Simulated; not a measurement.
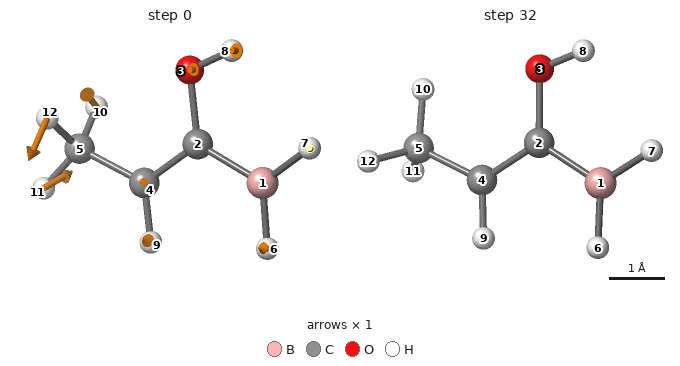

The structure of C3H7BO before (left) and after (right) a relaxation, at one scale. The orange arrows give the displacements, at their true length.

A ball-and-stick model, seen at a tilt.

The start comes from PBE-D4/def2-SVP.

These are results of an electronic-structure code, RKS PBE0-D4/def2-TZVP, not measurements. Set-up: force threshold 0.005 eV/Å; at most 150 steps.

Summarise the run.

After 28 accepted moves (32 points after the start) the energy has fallen by 7.48 kJ/mol. The largest force component goes from 0.76 to 0.002 eV/Å. The line search rejected the trial steps at points 14, 15, 23, 31 of the run, counted from 0. The forces were under the threshold at step 6 (counted from 0), but the run went on from there. The atom that moves furthest after the best rigid fit is H12 (0.89 Å). Largest moves by element: H 0.89 Å, O 0.29 Å, C 0.13 Å, B 0.04 Å. Among the contacts that change: C2–C4 1.376 → 1.351 Å, C5–H10 1.112 → 1.089 Å, B1–H7 1.223 → 1.202 Å, B1–H6 1.215 → 1.194 Å. Bond angles that change, for instance: H10–C5–H12 104.9° → 108.8°, C2–C4–C5 123.3° → 125.8°, C4–C5–H11 112.9° → 110.6°. Among other motions, groups turn about C4–C5 by about 55°. Cost: 96 s on 4 threads of Arm Neoverse V1 (shared host).
